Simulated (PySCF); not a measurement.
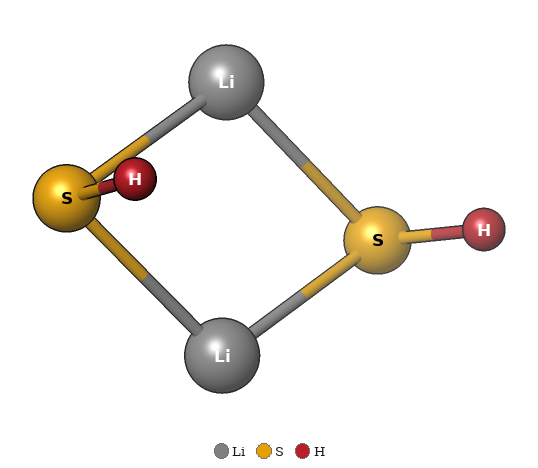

Distant atoms are faded towards the background colour. Computed geometry: PBE0-D3(BJ)/def2-SVP optimisation. No frequency run is at hand to confirm it as a minimum.

Q: Which symmetry elements does this geometry have?

A: It has 1 C2 axis and 2 mirror planes, so the point group is C2v. The group has 4 operations. The geometry is achiral, and symmetry allows a dipole moment.

Timing: the PBE0-D3(BJ)/def2-SVP geometry optimisation behind this (6 atoms in its input) needed 24 s on one thread (processor not recorded).
